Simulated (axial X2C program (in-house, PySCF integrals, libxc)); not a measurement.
**Relativistic diatomic calculation, with input and output: AtK⁺**

- system: AtK⁺, single determinant with Ω = 3/2.
- method: HF, two-component X2C with atomic mean-field Coulomb and Gaunt terms, At dyall-cv3z, K dyall-cv3z (cores contracted) (axial X2C program (in-house, PySCF integrals, libxc))

## Input
```
{"zs": [85, 19], "q": 1, "bas": ["dyall-cv3z", "dyall-cv3z"], "levels": ["PBE0", "HF", "r2SCAN"], "cc": true, "r0": 3.43, "thr": -1.0, "nmax": 90, "npts": 10, "nst": 2, "ntry": 6}
```

The line is the task of a batch: nuclear charges, charge, bases, the levels to run, a first guess of the distance and further settings. This report covers HF with spin-orbit coupling. The log is that of the reference distance 3.662 Å.

Hardware: 1 thread of Arm Neoverse V1, 24 GiB of memory available, shared host.

The run was one of a batch that the task file lists, launched with:
```bash
python <driver script> task.json out
```

## Output
```
two-component X2C + atomic mean field  HF
basis functions 246  fitting functions 1185  grid points 5808
iter        total energy     max residual
   1     -23479.596279948     1.16e+00
   2     -23479.629164820     1.23e-02
   3     -23479.629575208     1.31e-02
   4     -23479.629619590     1.95e-03
   5     -23479.629626444     4.83e-04
   6     -23479.629626817     1.01e-04
   7     -23479.629626863     1.36e-05
   8     -23479.629626865     5.08e-06
   9     -23479.629626865     2.65e-06
converged
one-electron -32483.04949438  Coulomb 9240.80739384  exact exchange -447.67876206  xc functional 0.00000000  nuclear repulsion 233.37553130  atomic mean-field constant -23.08429557
correlated 15  virtual 273  natural virtual 90  E(MP2) -0.329395276  MP2 remainder -0.015498232
iter   CCSD correlation   residual
   1     -0.342192080   8.69e-02
   2     -0.349053691   2.37e-02
   3     -0.349123196   3.86e-03
   4     -0.349119810   7.55e-04
   5     -0.349117117   1.99e-04
   6     -0.349116796   6.18e-05
   7     -0.349117057   2.07e-05
   8     -0.349117086   5.25e-06
   9     -0.349117062   1.49e-06
  10     -0.349117060   4.49e-07
(T) -0.009085236360790788  T1 0.0044  D1 0.0094  max T2 0.056
```

## The points of the curve

```
R (Å)    E (hartree)  dipole (D; origin at the first atom, positive when the second is positive)  highest filled (eV)  lowest empty (eV)
3.186  −23479.621255                                                                       13.12               −13.38              −5.04
3.332  −23479.625742                                                                       13.83               −13.24              −4.91
3.442  −23479.627766                                                                       14.37               −13.14              −4.81
3.552  −23479.628985                                                                       14.93               −13.03              −4.72
3.662  −23479.629627                                                                       15.50               −12.92              −4.63
3.790  −23479.629865                                                                       16.17               −12.80              −4.52
3.918  −23479.629735                                                                       16.86               −12.68              −4.42
4.083  −23479.629244                                                                       17.75               −12.53              −4.30
4.285  −23479.628400                                                                       18.85               −12.36              −4.15
4.577  −23479.627073                                                                       20.45               −12.13              −3.95
```

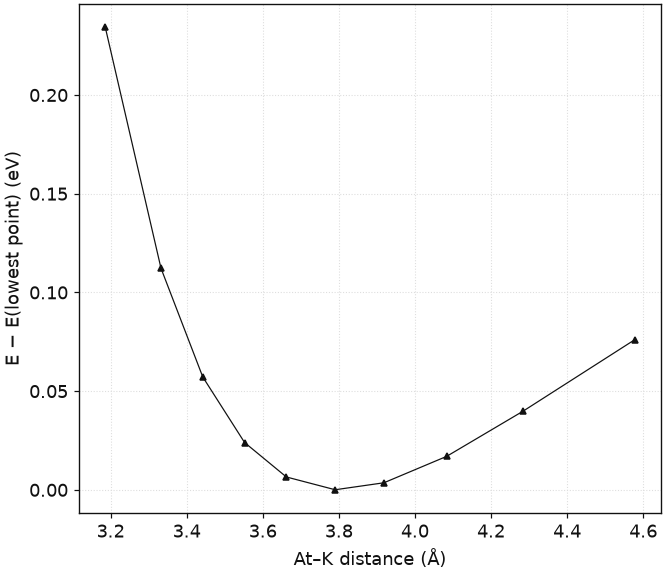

Fig. 1: Energy at 10 bond lengths, for one set of occupations held fixed; the line joins the points. A polynomial of degree 6 through 9 points gives rₑ = 3.800 Å, ωₑ = 69.33 cm⁻¹, ωₑxₑ = 0.69 cm⁻¹ and Bₑ = 0.03552 cm⁻¹. The minimum lies 0.17 eV below At + K⁺, each computed as one determinant at the same level.

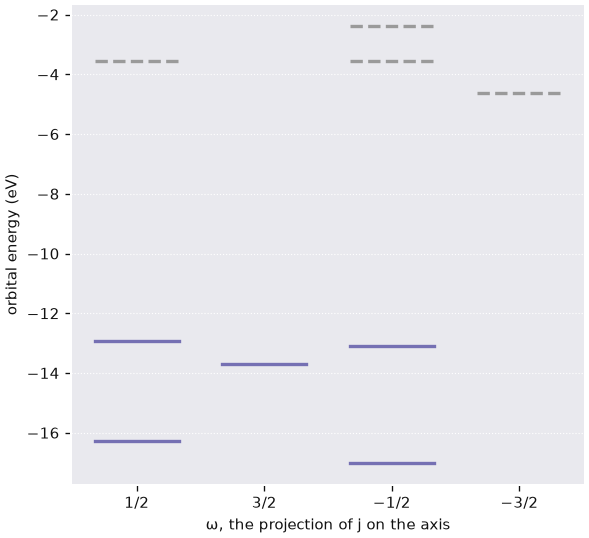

Fig. 2: Orbital energies near the frontier at 3.66 Å, filled (solid) and empty (dashed). The highest filled spinor (1/2; 93 % At p, 3 % K p) lies at −12.92 eV, the lowest empty one (−3/2; 90 % At p, 5 % K p) at −4.63 eV.

## Key numbers

```tsv
quantity	value
outcome	converged
bond length rₑ	3.800 Å
ωₑ	69.33 cm⁻¹
energy at the minimum	−23479.62987 hartree
depth below the fragments	0.17 eV
wall time	11 s
peak memory	1.1 GiB
```

## Notes

Hartree–Fock lacks correlation, so it usually binds too weakly.
